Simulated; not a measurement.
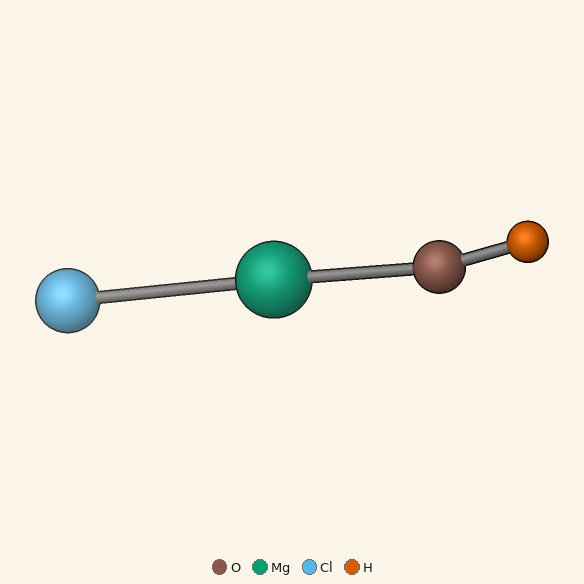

The structure as it stands in the input.

Input:

```yaml
crystal:
  periodic: [false, false, false]
  atoms:
    - {symbol: O, position_ang: [-0.399249, 1.038606, -0.364318]}
    - {symbol: Mg, position_ang: [0.239712, -0.514837, 0.124829]}
    - {symbol: Cl, position_ang: [1.066602, -2.447367, 0.689983]}
    - {symbol: H, position_ang: [-0.851466, 1.863298, -0.470895]}
basis:
  gaussian: {orbitals: def2-SVP}
hamiltonian: {xc: {name: revPBE}}
md: {timestep: 1 fs, n_steps: 20, ensemble: nvt_nose_hoover, temperature: 300, initial_velocities: maxwell_boltzmann, seed: 624}
```

Command:

```sh
dft run in.yaml --threads 4 --pin off --events-out ev --progress --plain --max-ram 10444MiB
```

Result (its end):

```
mean field -20021.85439875 eV, -735.7895778537 hartree, gradient 7.4e-5 eV, S^2 0.000000; 1 other end points of the search recorded, 0 dependent functions left out
the calculation of the forces begins
reference -20021.85444722 eV, -735.7895796351 hartree; 19, 19 occupied and 36, 36 virtual orbitals, 575 factors
md step    20: t =    20.00 fs  T =   315.9 K  F+E_penalty+E_count = -20021.85439875 eV  E_kin = 0.081657 eV  conserved = -20021.77270382 eV  (25 SCF iters)
Total energy: -20021.85444722 eV, -735.7895796351 hartree
Atom 0 at    -0.449270     1.099581    -0.378604 Å, force     0.018338     0.055196    -0.072060 eV/Å
Atom 1 at     0.233032    -0.480948     0.151598 Å, force     0.022001     0.012485    -0.162664 eV/Å
Atom 2 at     1.087598    -2.498629     0.691050 Å, force    -0.174148     0.392089    -0.054262 eV/Å
Atom 3 at    -0.634855     1.881196    -0.927138 Å, force     0.133808    -0.459770     0.288986 eV/Å
Dipole moment:    -0.121805     0.388476    -0.134444 e Å
```

Self-consistency was reached.

Run time: the run behind this (4 atoms in its input) needed 6.5 s of wall time on 4 threads of Arm Neoverse V1. The host was shared, and the program was a development build.
